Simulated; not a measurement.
# InSe/InSe (GaSe type bilayer): the gap up the ladder of methods

Aim: the gap of InSe/InSe (GaSe type bilayer) at several levels of theory on one structure, with the time that each takes.

Method: density functionals, hybrids and G0W0, plane waves, PAW.

### Step 1. The starting structure

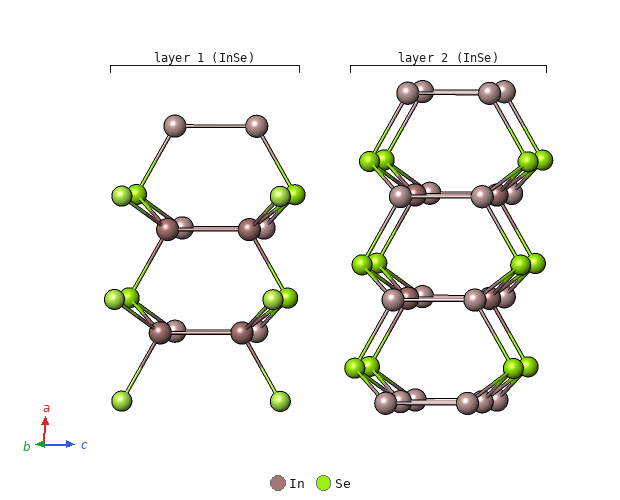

Start, viewed from the side, with the c axis across the page; indium brown, selenium green. 2×1×1 cells are drawn. Some periodic images of atoms are drawn too.

The cell holds 8 atoms: 4 In and 4 Se. Cell: a = 3.957 Å, b = 3.957 Å, c = 50.100 Å, α = 90.0°, β = 90.0°, γ = 120.0°. It derives from In1Se1. Regions: layer 1 (InSe), 4 atoms (2 In and 2 Se); layer 2 (InSe), 4 atoms (2 In and 2 Se). Vacuum lies along c.

The structure was relaxed with PBEsol-D3(BJ). At the settings of the band run the largest force is still 0.06 eV/Å. The runs that relaxed it are not among those shown. The Coulomb interaction is cut off across the vacuum.

The logs state that the PAW files were generated under PBE.

### Step 2. PBEsol on the 6×6×1 mesh

Levels along a band path and on the mesh show where this functional puts the band edges.

This step: DFT, PBEsol, plane waves, PAW; PAW set soft_1.

The input, input.yaml:

```yaml
crystal:
  lattice:
    - [3.9571502013, 0.0, 0.0]
    - [-1.9785751006, 3.4269926009, 0.0]
    - [0.0, 0.0, 50.1]
  atoms:
    - { symbol: In, position: [0.3333333333, 0.6666666667, 0.446724869] }
    - { symbol: In, position: [0.3333333333, 0.6666666667, 0.3917908252] }
    - { symbol: Se, position: [0.6666666667, 0.3333333333, 0.472484368] }
    - { symbol: Se, position: [0.6666666667, 0.3333333333, 0.3659191446] }
    - { symbol: In, position: [0.6666666667, 0.3333333333, 0.6082105793] }
    - { symbol: In, position: [0.6666666667, 0.3333333333, 0.553272518] }
    - { symbol: Se, position: [0.0, 0.0, 0.6340808554] }
    - { symbol: Se, position: [0.0, 0.0, 0.5274798219] }
  periodic: [true, true, false]
kpoints:
  mp_grid: { grid: [6, 6, 1] }
  band_path:
    path:
      - [0, 0, 0]
      - [0.5, 0, 0]
      - [0.3333333333333, 0.3333333333333, 0]
      - [0, 0, 0]
    npoints: 10
hamiltonian:
  xc: pbesol
  pseudopotentials: { kind: paw, paw: { folder: soft_1 }, xc_functional: pbe }
scf:
  occupations: { method: fermi_dirac, width: 0.02 }
  n_extra_bands: 6
output:
  eigenvalues: true
  forces: true
  stress: true
  write_density: true
  write_potential: true
  elf: true
  volumetric_format: npy
```

The run is started by

```sh
$ dft run input.yaml --threads 2 --pin off --max-ram 92160MiB --backend cuda --events-out ev --progress --plain --runs-dir out --devices 1 --max-vram 13GiB
```

Numbers of over 12 decimals in the logs are rounded to 6 here.

Output:

```text
scf.n_extra_bands = 6 over 58 filled bands (N_el = 116.0): the run solves 64 bands
GPUs: using 1 of 1 available (devices: 1).
Engine: dft, x86_64-unknown-linux-gnu
Pseudopotentials: kind: paw
Pseudopotential: In, paw, valence charge 13, recommended cutoff 420 eV (normal), soft_1/In.paw
Pseudopotential: Se, paw, valence charge 16, recommended cutoff 420 eV (normal), soft_1/Se.paw
Functional definition: PBEsol
  exchange = pbesol_x
  correlation = pbesol_c
device memory: the entry about to start is reckoned to put 4.8 GiB on a device that reports 56.8 GiB free (of which the cap on the GPU budget leaves the run 13.0 GiB)
GPU FFT provider: cuFFT
GPU libraries: cuBLAS 13.8.2, cuFFT 12.4.0, cuSOLVER 12.3.4
Crystal: 8 atoms, lattice volume = 679.412 Å³
Basis set: ecut = 420 eV, 13463 PW (Γ), exchange–correlation on 54×54×720 points (8 copies of the dense FFT grid, shifted against one another)
Bands: 64, of which v1, the nominal top of the filled ones, is band 58 counted from 1 (57 counted from 0)
Symmetry: 6 space group operations
Space group: P3m1 (ITA 156), of the structure as read, at distance tolerance 8.8e-5 Å
k-points: 7 of 36 (time reversal used)
Non-local potential: In, projectors of the file, l = 0: 2, l = 1: 2, l = 2: 2, l = 3: 1
Non-local potential: Se, projectors of the file, l = 0: 2, l = 1: 2, l = 2: 3, l = 3: 1
PAW form: soft (Blöchl's): semilocal exchange-correlation on the pseudo side does not see the compensation charge
PAW frozen core: In, regenerated for the run's functional, and the local potential with it (the file was generated under x = pbe(κ = 0.804, μ = 0.219515), c = pbe(β = 0.066725))
PAW frozen core: Se, regenerated for the run's functional, and the local potential with it (the file was generated under x = pbe(κ = 0.804, μ = 0.219515), c = pbe(β = 0.066725))
PAW one-centre angular grid: In, 590 points (default); XC on 64 Gauss nodes
PAW one-centre angular grid: Se, 590 points (default); XC on 64 Gauss nodes
Initial density: superposition of atomic densities (neutral atoms: chi_scale 0, normalization atom)
Initial wavefunctions: pseudopotential atomic-orbital guess
GPU buffer pool allocated for 262440 grid points (all kernels)
GPU transforms: local potential and band sums: pruned to the plane-wave sphere, on 25×27×360
Functional: x = pbesol(κ = 0.804, μ = 0.123457), c = pbesol(β = 0.046)
iter 1 solved again at ethr=2.93e-3 eV; its pass at ethr=3.10e-3 eV (dr2=3.40e0 eV) is discarded
SCF iter   1: F=—  HF=-43803.414127 eV  |F-HF|=—  |Δ(HF+E_count)|=         —  Δρ=1.68e-2  dr2=3.42e0  ethr=2.93e-3  ⟨swp⟩=1.0  Hψ=2778  notcnv=0
preconditioner: auto → Resta (q_TF=auto, 2.032 Å⁻¹)  ε∞=2.0  [insulator: Δε(μ)=1.318 eV  Ē_g=12.469 eV  σ=0.020 eV  W_gap=1.00  n_scr=110 (ndim 8)  ℏωp=12.4 eV  f_vac=0.661  D(μ)=0.00/eV (n_scr^D=0)  ε∞_Penn≈2.0  vacuum switching on, ρ_ref=1.1e-2 e/Å³]
SCF iter   2: F=—  HF=-43802.613074 eV  |F-HF|=—  |Δ(HF+E_count)|=   8.01e-1  Δρ=8.32e-3  dr2=7.37e-1  ethr=2.93e-3  ⟨swp⟩=4.9  Hψ=879  notcnv=0
SCF iter   3: F=—  HF=-43802.521891 eV  |F-HF|=—  |Δ(HF+E_count)|=   9.12e-2  Δρ=4.39e-3  dr2=1.90e-1  ethr=6.35e-4  ⟨swp⟩=3.9  Hψ=871  notcnv=0  defer=14
SCF iter   4: F=—  HF=-43802.498697 eV  |F-HF|=—  |Δ(HF+E_count)|=   2.32e-2  Δρ=1.21e-3  dr2=1.81e-2  ethr=1.64e-4  ⟨swp⟩=3.3  Hψ=722  notcnv=0  defer=14
SCF iter   5: F=—  HF=-43802.502399 eV  |F-HF|=—  |Δ(HF+E_count)|=   3.70e-3  Δρ=6.55e-4  dr2=4.23e-2  ethr=1.56e-5  ⟨swp⟩=3.4  Hψ=795  notcnv=0  defer=14
SCF iter   6: F=—  HF=-43802.498237 eV  |F-HF|=—  |Δ(HF+E_count)|=   4.16e-3  Δρ=1.94e-4  dr2=6.73e-4  ethr=1.56e-5  ⟨swp⟩=2.9  Hψ=599  notcnv=0  defer=13
SCF iter   7: F=—  HF=-43802.498545 eV  |F-HF|=—  |Δ(HF+E_count)|=   3.07e-4  Δρ=1.43e-4  dr2=1.82e-3  ethr=5.80e-7  ⟨swp⟩=3.3  Hψ=830  notcnv=0  defer=13
SCF iter   8: F=—  HF=-43802.498468 eV  |F-HF|=—  |Δ(HF+E_count)|=   7.70e-5  Δρ=6.53e-5  dr2=6.75e-5  ethr=5.80e-7  ⟨swp⟩=2.1  Hψ=592  notcnv=0  defer=14
SCF iter   9: F=—  HF=-43802.498696 eV  |F-HF|=—  |Δ(HF+E_count)|=   2.29e-4  Δρ=1.96e-5  dr2=5.18e-6  ethr=5.82e-8  ⟨swp⟩=2.7  Hψ=749  notcnv=0  defer=14
SCF iter  10: F=—  HF=-43802.498697 eV  |F-HF|=—  |Δ(HF+E_count)|=   9.44e-7  Δρ=7.94e-6  dr2=8.97e-7  ethr=4.46e-9  ⟨swp⟩=3.0  Hψ=837  notcnv=0  defer=14
SCF iter  11: F=—  HF=-43802.498697 eV  |F-HF|=—  |Δ(HF+E_count)|=   6.53e-8  Δρ=3.25e-6  dr2=3.44e-7  ethr=7.73e-10  ⟨swp⟩=2.9  Hψ=793  notcnv=0  defer=14
SCF iter  12: F=-43802.498697 eV  HF=-43802.498697 eV  |F-HF|=2.04e-8  |Δ(HF+E_count)|=   3.08e-8  Δρ=1.39e-6  dr2=3.38e-8  ethr=8.62e-11  ⟨swp⟩=21.0  Hψ=4589  notcnv=0
SCF 1 converged in 12 iterations: F = -43802.498697 eV  dr2 = 3.38e-8
[...]
device memory: the entry about to start is reckoned to put 3.4 GiB on a device that reports 59.6 GiB free (of which the cap on the GPU budget leaves the run 13.0 GiB)
NSCF: frozen V_eff on 31 k-points
SCF converged after 12 iterations
Free energy (F): -43802.498697 eV
Harris-Foulkes:  -43802.498697 eV  (|F-HF|=2.04e-8)
Internal energy: -43802.498697 eV  (E = F + TS)
E sigma→0 (E₀):  -43802.498697 eV
Fermi energy:    -5.037577 eV
--- Per-component energies (eV) ---
  E_band       = -3277.562461
  E_kinetic    = 1320.146430
  E_local      = -662066.383730  (includes V_loc(G=0)·N_el)
  E_nonlocal   = -96.646855
  E_hartree    = 330076.195453
  E_xc         = -904.812335
  E_vxc        = -719.485448  (∫ρ·V_xc dr)
  E_paw        = -24898.024565  (= ΣΔE_a)
  E_vpaw       = -1867.575043  (= ΣTr[D̂ρ^β])
  E_aug_tail   = -0.000910  (compensation charges beyond the density's cutoff)
  E_ewald      = 312762.050394
  E_core_change = 4.977421  (= ΣΔE_core)
  E_smearing   = -0.000000  (= −TS)
  E_closure    = -0.000000  (closes the sum)
  Σ components = -43802.498697   (vs F -43802.498697, Δ=0.00e0)
--- Forces (eV/Å), atoms counted from 1 ---
  atom   1  In    -0.00000000    -0.00000000    -0.03057810
  atom   2  In    -0.00000000    -0.00000000    -0.05246369
  atom   3  Se     0.00000000    -0.00000000    -0.00440219
  atom   4  Se    -0.00000000    -0.00000000    -0.06278817
  atom   5  In    -0.00000000    -0.00000000     0.05280473
  atom   6  In    -0.00000000     0.00000000     0.03324175
  atom   7  Se     0.00000000     0.00000000     0.06285733
  atom   8  Se    -0.00000000     0.00000000     0.00133289
  max |Σ_I F_I| component: 4.56e-6 eV/Å
--- 2D stress c σ (N/m, compression-positive) ---
        2.422399       0.000000       0.000000
        0.000000       2.422399       0.000000
        0.000000       0.000000       0.000000
  P = ½ c Tr σ = 2.4224 N/m
--- Band table (eV; the first three rows and the last of 7) ---
  k-point 0: bands = [... 54 lower, -6.3407, -6.2690, -6.2690, -5.6995, -4.4682, -3.6735, -3.0620, -2.9438, ... 2 higher]
  k-point 1: bands = [... 54 lower, -6.6504, -6.5259, -6.2197, -5.6430, -3.3846, -3.1226, -2.4537, -2.3440, ... 2 higher]
  k-point 2: bands = [... 54 lower, -7.1688, -6.9996, -6.4937, -6.2923, -3.7211, -3.4769, -3.2798, -3.0240, ... 2 higher]
  k-point 6: bands = [... 54 lower, -7.4943, -7.3386, -7.1525, -6.9216, -3.6496, -3.5264, -2.7707, -2.7267, ... 2 higher]
```

Wall time 13 s (1 × NVIDIA H100 80GB HBM3 (shared by 6 runs) with 2 threads of AMD EPYC 7R13 (Zen 3), shared host); peak memory 1.3 GiB; 13 s of CPU time.

Reading the cycles: dr2 is the Hartree energy of the density residual (eV), the measure of convergence; HF is the Harris–Foulkes estimate of the energy, which meets the free energy F at convergence.

This step gave:

* filled bands: 58
* gap: 1.125 eV
* valence top at: k = (0.067, 0.067, 0.000)
* conduction bottom at: Γ
* least direct gap: 1.231 eV
* cell height: 50.10 Å
* thickness between outer atoms: 13.43 Å
* ionisation potential (top face): 5.586 eV
* electron affinity (top face): 4.461 eV

Over mesh and path the gap is 1.125 eV, from k = (0.067, 0.067, 0.000) to k = Γ. The least direct gap found is 1.231 eV, at k = Γ. On the 6×6×1 mesh alone the same run gives 1.175 eV, so that mesh misses an edge of PBEsol: 1.175 − 1.125 = +0.050 eV.

### Step 3. PBEsol+SOC on the 6×6×1 mesh

This run has two-component orbitals with spin-orbit coupling.

This step: DFT, PBEsol with spin-orbit coupling, plane waves, PAW; PAW set soft_1.

input.yaml, as its differences from that of step 2:

```diff
@@ -19,13 +19,16 @@
     path:
-      - [0, 0, 0]
-      - [0.5, 0, 0]
-      - [0.3333333333333, 0.3333333333333, 0]
-      - [0, 0, 0]
-    npoints: 10
+      - [0.0, 0.0, 0.0]
+      - [0.5, 0.0, 0.0]
+      - [0.3333333333, 0.3333333333, 0.0]
+      - [0.0666666667, 0.0666666667, 0.0]
+    npoints: 1
 hamiltonian:
   xc: pbesol
-  pseudopotentials: { kind: paw, paw: { folder: soft_1 }, xc_functional: pbe }
+  pseudopotentials: { kind: paw_fr, paw: { folder: soft_1 }, xc_functional: pbe }
 scf:
   occupations: { method: fermi_dirac, width: 0.02 }
-  n_extra_bands: 6
+  n_extra_bands: 12
+magnetization:
+  noncollinear: true
+  spin_orbit: true
 output:
@@ -34,5 +37 @@
   stress: true
-  write_density: true
-  write_potential: true
-  elf: true
-  volumetric_format: npy
```

Output:

```text
[...]
GPUs: using 1 of 1 available (devices: 1).
[...]
non-collinear run that drives no moment, with spin-orbit: no starting moment large enough to seed its density (crystal.atoms[].spin), no starting occupations that ask for one, no magnetisation constraint and no magnetic field, so the semilocal B_xc is pinned to zero
[...]
GPU FFT provider: cuFFT
GPU libraries: cuBLAS 13.8.2, cuFFT 12.4.0, cuSOLVER 12.3.4
Crystal: 8 atoms, lattice volume = 679.412 Å³
Basis set: ecut = 420 eV, 13463 PW (Γ), exchange–correlation on 54×54×720 points (8 copies of the dense FFT grid, shifted against one another)
Bands: 128, of which v1, the nominal top of the filled ones, is band 116 counted from 1 (115 counted from 0)
Symmetry: 6 space group operations + 6 with time reversal
[...]
k-points: 7 of 36 (time reversal used)
[...]
atom   4  Se    -0.00000000    -0.00000000    -0.05874310
  atom   5  In    -0.00000000    -0.00000000     0.04713914
  atom   6  In    -0.00000000    -0.00000000     0.03856311
  atom   7  Se     0.00000000     0.00000000     0.05862820
  atom   8  Se    -0.00000000     0.00000000     0.00585191
  max |Σ_I F_I| component: 4.64e-5 eV/Å
--- 2D stress c σ (N/m, compression-positive) ---
        2.366750       0.000000       0.000000
        0.000000       2.366750       0.000000
        0.000000       0.000000       0.000000
  P = ½ c Tr σ = 2.3668 N/m
--- Band table (eV; the first three rows and the last of 7) ---
  k-point 0: bands = [... 112 lower, -6.1185, -6.1185, -5.6508, -5.6508, -4.4584, -4.4584, -3.6673, -3.6673, ... 8 higher]
  k-point 1: bands = [... 112 lower, -6.1839, -6.1827, -5.6252, -5.6184, -3.3765, -3.3758, -3.1200, -3.1138, ... 8 higher]
  k-point 2: bands = [... 112 lower, -6.4782, -6.4670, -6.2775, -6.2692, -3.7222, -3.7155, -3.4731, -3.4691, ... 8 higher]
  k-point 6: bands = [... 112 lower, -7.1974, -7.1022, -6.9483, -6.8919, -3.6605, -3.6264, -3.5265, -3.5122, ... 8 higher]
[key lines of the parts left out:]
SCF converged after 12 iterations
Magnetization: |M| = 0.0000 μB,  M = (+0.0000, +0.0000, +0.0000) μB
Free energy (F): -43810.634666 eV
Fermi energy:    -5.021673 eV
```

Wall time 12 s (1 × NVIDIA H100 80GB HBM3 (shared by 6 runs) with 2 threads); peak memory 1.4 GiB.

Numbers from this step:

* gap: 1.105 eV
* valence top at: k = (0.067, 0.067, 0.000)
* conduction bottom at: Γ
* least direct gap: 1.192 eV
* cell height: 50.10 Å
* thickness between outer atoms: 13.43 Å
* ionisation potential (top face): 5.557 eV
* electron affinity (top face): 4.452 eV

Over mesh and listed points the gap is 1.105 eV, from k = (0.067, 0.067, 0.000) to k = Γ. The least direct gap found is 1.192 eV, at k = Γ. On the 6×6×1 mesh alone the same run gives 1.160 eV, so that mesh misses an edge of PBEsol+SOC: 1.160 − 1.105 = +0.055 eV. PBEsol+SOC against PBEsol: 1.105 − 1.125 = −0.020 eV, with the same mesh, set of files (read in its fully relativistic form for the spin-orbit run) and cutoff, and both edges at the same k points. The spin-orbit run sees mesh and listed points alone, so its gap is an upper bound: the coupling can move an edge off these points, the more so as this crystal has no centre of inversion, and the change over the zone, its sign included where it is small, is not known.

### Step 4. HSE06 on the 6×6×1 mesh

HSE06 mixes in a quarter of exact exchange at short range.

This step: DFT, HSE06, plane waves, PAW; PAW set soft_1.

input.yaml, as its differences from that of step 3:

```diff
@@ -25,13 +25,8 @@
 hamiltonian:
-  xc: pbesol
-  pseudopotentials: { kind: paw_fr, paw: { folder: soft_1 }, xc_functional: pbe }
+  xc: hse06
+  pseudopotentials: { kind: paw, paw: { folder: soft_1 } }
 scf:
-  occupations: { method: fermi_dirac, width: 0.02 }
-  n_extra_bands: 12
-magnetization:
-  noncollinear: true
-  spin_orbit: true
+  occupations: { method: fixed }
+  n_extra_bands: 6
 output:
   eigenvalues: true
-  forces: true
-  stress: true
```

Output:

```text
[...]
GPUs: using 1 of 1 available (devices: 1).
[...]
davidson cushion auto → on  (no smearing: the cushion is to keep the highest requested band from converging to the state above it; pin scf.eigensolver.cushion to override)
[...]
GPU FFT provider: cuFFT
GPU libraries: cuBLAS 13.8.2, cuFFT 12.4.0, cuSOLVER 12.3.4
Crystal: 8 atoms, lattice volume = 679.412 Å³
Basis set: ecut = 420 eV, 13463 PW (Γ)
[...]
k-point 0: bands = [... 54 lower, -6.9340, -6.8601, -6.8601, -6.1409, -4.1125, -3.3480, -2.6375, -2.5236, ... 2 higher]
  k-point 1: bands = [... 54 lower, -7.2667, -7.1378, -6.7524, -6.1360, -3.0125, -2.7490, -2.0978, -1.9638, ... 2 higher]
  k-point 2: bands = [... 54 lower, -7.8287, -7.6512, -7.0321, -6.8234, -3.4919, -3.1789, -2.9558, -2.6492, ... 2 higher]
  k-point 6: bands = [... 54 lower, -8.1857, -8.0290, -7.7249, -7.5067, -3.4976, -3.3897, -2.3639, -2.3236, ... 2 higher]
  the weakly bound empty levels are not read free of the cell's end (exact_exchange)
[key lines of the parts left out:]
Free energy (F): -44294.045782 eV
Fermi energy:    -6.135984 eV
```

It took 1.8 min on 1 × NVIDIA H100 80GB HBM3 (shared by 6 runs) with 2 threads; peak memory 2.5 GiB; 2.2 min of CPU time.

Numbers from this step:

* gap: 1.960 eV
* valence top at: k = (0.067, 0.067, 0.000)
* conduction bottom at: Γ
* least direct gap: 2.028 eV
* ionisation potential (top face): 6.067 eV
* electron affinity (top face): 4.106 eV
* exact-exchange fraction: 0.25

Over mesh and listed points the gap is 1.960 eV, from k = (0.067, 0.067, 0.000) to k = Γ. The least direct gap found is 2.028 eV, at k = Γ. On the 6×6×1 mesh alone the same run gives 2.024 eV, so that mesh misses an edge of HSE06: 2.024 − 1.960 = +0.064 eV. HSE06 against PBEsol: 1.960 − 1.125 = +0.835 eV, with the same mesh, files and cutoff, and both edges at the same k points.

(Continued in part 2 of 2.)

[Paths, hosts, dates, memory and timing lines, banners, echoed tables and standing remarks are left out of the program output.]

[Logs are printed without paths, hosts, clocks, repeated set-up lines and the standing remarks that a program may print on its own settings, such as how far it seeks lower states.]

[Runs of the session that timed out or met a known fault of the program may be left out.]

[Cells called generated may have been cut or substituted from an entry of the Crystallography Open Database or the Materials Project.]

[Hosts, paths, dates, database ids (printed as entryN), source tags and the programs' standing remarks are cut or masked in the printed files.]
